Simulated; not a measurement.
**Single-point calculation, with input and output: Ga46MgO72 (charge −1) (part 1 of 3)**

Ga46MgO72 (defect cell, 119 atoms in the cell, total charge −1), computed with DFT, HSE06, PAW, plane waves (unnamed code).

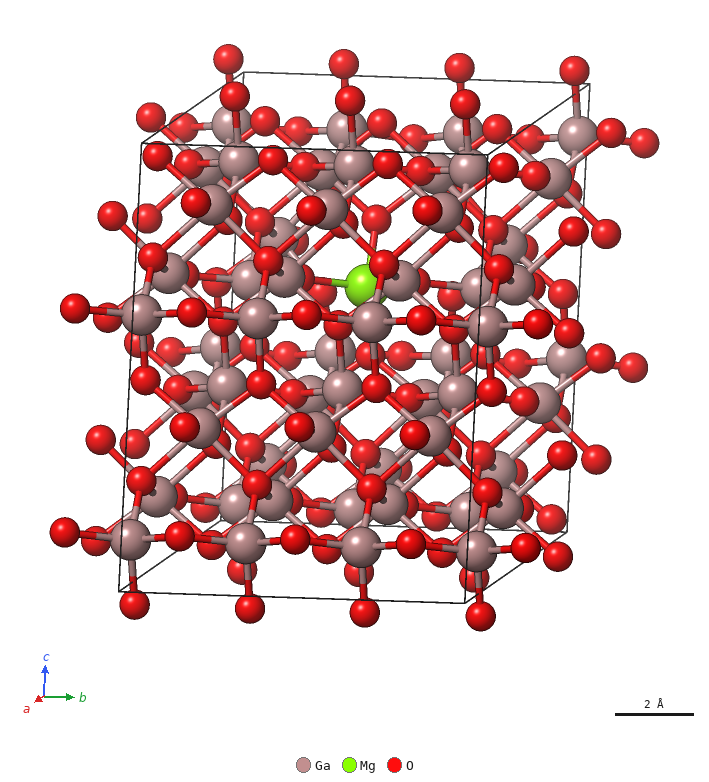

Figure 1. The structure (ball-and-stick view of the cell of the calculation, seen slightly off an axis; bonded neighbours outside the cell are drawn too). An atom can appear more than once, as a periodic image.

### Input
```yaml
crystal:
  lattice:
    - [12.277475, 0.000000, 0.000875]
    - [0.000000, 9.141769, 0.000000]
    - [-2.757181, 0.000000, 11.289146]
  atoms:
    - { symbol: Ga, position: [0.411634, 0.166604, 0.104372] }
    - { symbol: Ga, position: [0.411077, 0.168585, 0.604390] }
    - { symbol: Ga, position: [0.412117, 0.500059, 0.103330] }
    - { symbol: Ga, position: [0.411584, 0.833522, 0.104381] }
    - { symbol: Ga, position: [0.410996, 0.831951, 0.604355] }
    - { symbol: Ga, position: [0.156718, 0.167148, 0.155926] }
    - { symbol: Ga, position: [0.160897, 0.169748, 0.660709] }
    - { symbol: Ga, position: [0.158175, 0.500129, 0.153952] }
    - { symbol: Ga, position: [0.156655, 0.833094, 0.156007] }
    - { symbol: Ga, position: [0.160819, 0.830566, 0.660775] }
    - { symbol: Ga, position: [0.090633, 0.000011, 0.400284] }
    - { symbol: Ga, position: [0.089133, 0.000144, 0.896461] }
    - { symbol: Ga, position: [0.094488, 0.332420, 0.398984] }
    - { symbol: Ga, position: [0.088475, 0.332026, 0.893431] }
    - { symbol: Ga, position: [0.094500, 0.667428, 0.399212] }
    - { symbol: Ga, position: [0.088431, 0.668271, 0.893572] }
    - { symbol: Ga, position: [0.907402, 0.000196, 0.101040] }
    - { symbol: Ga, position: [0.911844, 0.000245, 0.603287] }
    - { symbol: Ga, position: [0.908982, 0.333480, 0.101860] }
    - { symbol: Ga, position: [0.908796, 0.335369, 0.603620] }
    - { symbol: Ga, position: [0.908978, 0.666872, 0.101872] }
    - { symbol: Ga, position: [0.908794, 0.665081, 0.603692] }
    - { symbol: Ga, position: [0.660297, 0.000083, 0.158187] }
    - { symbol: Ga, position: [0.658260, 0.000202, 0.656104] }
    - { symbol: Ga, position: [0.660167, 0.333945, 0.158379] }
    - { symbol: Ga, position: [0.653616, 0.333524, 0.655586] }
    - { symbol: Ga, position: [0.660180, 0.666267, 0.158456] }
    - { symbol: Ga, position: [0.653727, 0.666793, 0.655606] }
    - { symbol: Ga, position: [0.339430, 0.000112, 0.341748] }
    - { symbol: Ga, position: [0.342263, 0.000172, 0.842422] }
    - { symbol: Ga, position: [0.339680, 0.335432, 0.340560] }
    - { symbol: Ga, position: [0.336807, 0.334459, 0.844602] }
    - { symbol: Ga, position: [0.339657, 0.664843, 0.340568] }
    - { symbol: Ga, position: [0.336784, 0.665655, 0.844443] }
    - { symbol: Ga, position: [0.590250, 0.166841, 0.397792] }
    - { symbol: Ga, position: [0.590525, 0.167483, 0.898277] }
    - { symbol: Ga, position: [0.589395, 0.500104, 0.398476] }
    - { symbol: Ga, position: [0.588713, 0.500099, 0.897457] }
    - { symbol: Ga, position: [0.590168, 0.833445, 0.397732] }
    - { symbol: Ga, position: [0.590614, 0.832837, 0.898294] }
    - { symbol: Ga, position: [0.842459, 0.166860, 0.344113] }
    - { symbol: Ga, position: [0.838973, 0.166814, 0.841627] }
    - { symbol: Ga, position: [0.842626, 0.500067, 0.344433] }
    - { symbol: Ga, position: [0.837720, 0.500186, 0.840365] }
    - { symbol: Ga, position: [0.842478, 0.833298, 0.344169] }
    - { symbol: Ga, position: [0.838995, 0.833599, 0.841615] }
    - { symbol: Mg, position: [0.394930, 0.500064, 0.597605], spin: 0.1 }
    - { symbol: O, position: [0.335025, 0.166877, 0.445097] }
    - { symbol: O, position: [0.338237, 0.164832, 0.948310] }
    - { symbol: O, position: [0.328639, 0.500131, 0.433135], spin: 0.1 }
    - { symbol: O, position: [0.331177, 0.500152, 0.950979] }
    - { symbol: O, position: [0.335143, 0.833416, 0.445102] }
    - { symbol: O, position: [0.338322, 0.835355, 0.948248] }
    - { symbol: O, position: [0.325974, 0.166785, 0.217988] }
    - { symbol: O, position: [0.330426, 0.162851, 0.721665] }
    - { symbol: O, position: [0.324576, 0.500104, 0.212705] }
    - { symbol: O, position: [0.335931, 0.499990, 0.737161], spin: 0.1 }
    - { symbol: O, position: [0.325925, 0.833254, 0.217983] }
    - { symbol: O, position: [0.330351, 0.837159, 0.721648] }
    - { symbol: O, position: [0.004162, 0.167587, 0.371642] }
    - { symbol: O, position: [0.000319, 0.165530, 0.871760] }
    - { symbol: O, position: [0.008064, 0.499898, 0.381290] }
    - { symbol: O, position: [0.001561, 0.500150, 0.863214] }
    - { symbol: O, position: [0.004213, 0.832376, 0.371724] }
    - { symbol: O, position: [0.000312, 0.834772, 0.871679] }
    - { symbol: O, position: [0.162747, 0.000091, 0.054401] }
    - { symbol: O, position: [0.164283, 0.000095, 0.557173] }
    - { symbol: O, position: [0.159753, 0.333016, 0.051684] }
    - { symbol: O, position: [0.187199, 0.311602, 0.546968], spin: 0.1 }
    - { symbol: O, position: [0.159792, 0.667273, 0.051791] }
    - { symbol: O, position: [0.186664, 0.687946, 0.547491], spin: 0.1 }
    - { symbol: O, position: [0.836635, 0.000117, 0.445941] }
    - { symbol: O, position: [0.831549, 0.000197, 0.944618] }
    - { symbol: O, position: [0.835317, 0.333472, 0.445469] }
    - { symbol: O, position: [0.834439, 0.334457, 0.944913] }
    - { symbol: O, position: [0.835326, 0.666686, 0.445526] }
    - { symbol: O, position: [0.834453, 0.665961, 0.944914] }
    - { symbol: O, position: [0.172234, 0.000152, 0.281864] }
    - { symbol: O, position: [0.173171, 0.000227, 0.782870] }
    - { symbol: O, position: [0.170511, 0.331767, 0.276757] }
    - { symbol: O, position: [0.176140, 0.313264, 0.787629], spin: 0.1 }
    - { symbol: O, position: [0.170440, 0.668531, 0.276923] }
    - { symbol: O, position: [0.176155, 0.687192, 0.787833], spin: 0.1 }
    - { symbol: O, position: [0.827110, 0.000052, 0.219327] }
    - { symbol: O, position: [0.826333, 0.000162, 0.717493] }
    - { symbol: O, position: [0.827945, 0.334560, 0.219719] }
    - { symbol: O, position: [0.824061, 0.332858, 0.718369] }
    - { symbol: O, position: [0.828006, 0.665568, 0.219792] }
    - { symbol: O, position: [0.824036, 0.667469, 0.718396] }
    - { symbol: O, position: [0.498713, 0.000023, 0.131723] }
    - { symbol: O, position: [0.496785, 0.000211, 0.625742] }
    - { symbol: O, position: [0.498575, 0.333126, 0.130369] }
    - { symbol: O, position: [0.496012, 0.332856, 0.627291], spin: 0.1 }
    - { symbol: O, position: [0.498570, 0.667047, 0.130311] }
    - { symbol: O, position: [0.495963, 0.667552, 0.627415], spin: 0.1 }
    - { symbol: O, position: [0.502636, 0.000180, 0.371229] }
    - { symbol: O, position: [0.505743, 0.000107, 0.874654] }
    - { symbol: O, position: [0.503269, 0.332911, 0.370366] }
    - { symbol: O, position: [0.502928, 0.333247, 0.876954] }
    - { symbol: O, position: [0.503276, 0.667277, 0.370434] }
    - { symbol: O, position: [0.502932, 0.667062, 0.876636] }
    - { symbol: O, position: [0.666874, 0.167220, 0.055696] }
    - { symbol: O, position: [0.666670, 0.166400, 0.553862] }
    - { symbol: O, position: [0.665904, 0.500153, 0.055023] }
    - { symbol: O, position: [0.666587, 0.500180, 0.554327] }
    - { symbol: O, position: [0.666919, 0.832950, 0.055720] }
    - { symbol: O, position: [0.666511, 0.833930, 0.553849] }
    - { symbol: O, position: [0.674469, 0.166708, 0.282554] }
    - { symbol: O, position: [0.672519, 0.166233, 0.781591] }
    - { symbol: O, position: [0.673958, 0.500137, 0.282736] }
    - { symbol: O, position: [0.671526, 0.500220, 0.781742] }
    - { symbol: O, position: [0.674460, 0.833520, 0.282557] }
    - { symbol: O, position: [0.672506, 0.834162, 0.781535] }
    - { symbol: O, position: [0.994177, 0.166063, 0.127100] }
    - { symbol: O, position: [0.996549, 0.168950, 0.626607] }
    - { symbol: O, position: [0.995228, 0.500178, 0.128618] }
    - { symbol: O, position: [0.995992, 0.500249, 0.629745], spin: 0.1 }
    - { symbol: O, position: [0.994149, 0.834308, 0.127164] }
    - { symbol: O, position: [0.996500, 0.831533, 0.626638] }
  symmetry: { detect: false }
kpoints:
  mp_grid: { grid: [1, 1, 1], shift: [0.25, 0.25, 0.25] }
hamiltonian:
  xc: hse06
total_charge: -1
magnetization:
  spin_polarized: true
scf:
  occupations: { method: fermi_dirac, width: 0.01 }
output:
  forces: true
  eigenvalues: true
  populations: true
  charged_corrections: { epsilon: 10.2 }
  eigenstates: { kpoints: [[0.25, 0.25, 0.25]], e_range: [-6.0, 6.0], localisation: true }
```

Hardware: 1 × NVIDIA H100 80GB HBM3, 4 threads of AMD EPYC, 45 GiB of memory available, shared host.

Run as:
```bash
dft run in.yaml --threads 4 --pin off --max-ram 42750MiB --runs-dir r --events-out ev --progress --plain --backend cuda --devices 0, --max-vram 37GiB
```

### Output
```
Pseudopotentials: kind: paw
Functional definition: HSE06
  parameter a = 0.25
  parameter omega = 0.11/bohr
  exchange = pbe_x - a*pbe_x_sr(omega) + a*exact_x_sr(omega)
  correlation = pbe_c
Crystal: 119 atoms, lattice volume = 1267.091 Å³
Basis set: ecut = 420 eV, 24771 PW (Γ), exchange–correlation on 180×128×160 points (8 copies of the dense FFT grid, shifted against one another)
Bands: 640, of which v1, the nominal top of the filled ones, is band 521 counted from 1 (520 counted from 0)
Symmetry: 1 space group operations
k-points: 1
Non-local potential: Ga, projectors of the file, l = 0: 2, l = 1: 2, l = 2: 3, l = 3: 1
Non-local potential: Mg, projectors of the file, l = 0: 3, l = 1: 2, l = 2: 1
Non-local potential: O, projectors of the file, l = 0: 2, l = 1: 2, l = 2: 1
PAW form: soft (Blöchl's): semilocal exchange-correlation on the pseudo side does not see the compensation charge
PAW frozen core: Ga, regenerated for the run's functional, and the local potential with it (the file was generated under x = pbe(κ = 0.804, μ = 0.2195149727645171), c = pbe(β = 0.06672455060314922))
PAW frozen core: Mg, regenerated for the run's functional, and the local potential with it (the file was generated under x = pbe(κ = 0.804, μ = 0.2195149727645171), c = pbe(β = 0.06672455060314922))
PAW frozen core: O, regenerated for the run's functional, and the local potential with it (the file was generated under x = pbe(κ = 0.804, μ = 0.2195149727645171), c = pbe(β = 0.06672455060314922))
PAW one-centre angular grid: Ga, 590 points (default); XC on 64 Gauss nodes
PAW one-centre angular grid: Mg, 110 points (default); XC on 96 Gauss nodes
PAW one-centre angular grid: O, 110 points (default); XC on 96 Gauss nodes
Initial density: superposition of atomic densities (chi_scale 0.1, normalization cell, long waves kept (reshape's long-wave potential 0.31 eV rms))
Starting moments: Σ|m| = 1 μB on 10 of 119 sites
Initial wavefunctions: pseudopotential atomic-orbital guess
Functional: x = pbe(κ = 0.804, μ = 0.2195149727645171), c = pbe(β = 0.06672455060314922), warm-up for x = pbe(κ = 0.804, μ = 0.2195149727645171) + 0.25 (exact − pbe) at short range (hse, ω = 0.20786987370883472 Å⁻¹), c = pbe(β = 0.06672455060314922); HSE06 as pw.x's `hse` composes it (authors' and Libxc's form: `xc: wpbeh`)
iter 1 solved again at ethr=8.95e-3 eV; its pass at ethr=1.00e-1 eV (dr2=9.32e1 eV) is discarded
```

Run time: the HSE06 single point behind this (119 atoms in its input) took 4.2 min of wall time on one NVIDIA H100 GPU, with 4 threads of AMD EPYC 7R13. The machine was shared, so the time is rough. The unnamed code was a development build.
